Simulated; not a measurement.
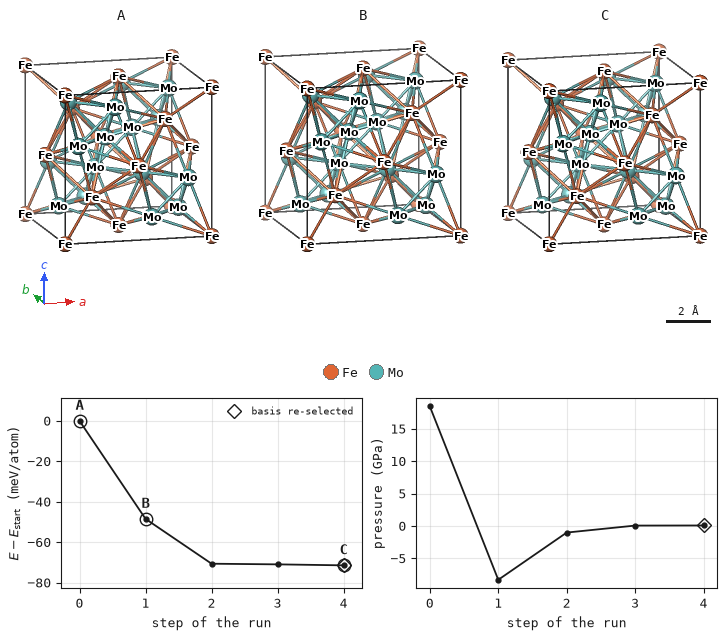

Frames of a relaxation of solid FeMo₂ (built on the cubic Laves (C15)_227 type) (coarse preliminary run), marked on the history of the run. Style: ball-and-stick. Shown: the conventional cell (4 times the calculation's cell), slightly off an axis. Lengths and directions refer to the drawn axes.

Case: cubic Laves (C15) type (Fd-3m, No. 227).

All numbers below come from an electronic-structure code, DFT PBE, scalar-relativistic, plane waves, PAW. Set-up: plane-wave cutoff 420 eV; k-point mesh 4 × 4 × 4; occupations gaussian; smearing width 0.1 eV; collinear spin; cell and atoms relaxed; force threshold 0.04 eV/Å; at most 70 steps.

Q: Describe the path.

A: No atom moves by more than 0.005 Å relative to the cell. Cell: a = b = c 7.055 → 7.262 Å (+2.9 %). Volume +9.1 %. Some distances before and after: Fe–Fe 3.055 → 3.145 Å, Fe–Mo 2.925 → 3.011 Å, Mo–Mo 2.494 → 2.568 Å. The space group stays Fd-3m (No. 227). After 3 accepted moves (4 points after the start) the energy has fallen by 71.4 meV per atom. All forces vanish by symmetry, so only the cell relaxes. The pressure goes from 18.46 to 0.08 GPa. The SCF was repeated once at an unchanged geometry on a basis and grid sized afresh for the cell, which shifted the energy by 0.5 meV per atom at most. From step 0 to 1: volume +14.7 %, energy −48.5 meV per atom. From step 1 to 4: volume −5.0 %, energy −23.0 meV per atom.

Run time: the PBE cell relaxation behind this (6 atoms in its input) took 37 s of wall time on one thread of Arm Neoverse V2, with a peak memory of 0.41 GiB. Command: `dft run input.yaml --threads 1 --pin off --max-ram 2560MiB --backend cpu --events-out ev --progress --plain --runs-dir out`. The host was shared with other jobs. The program was a development build.
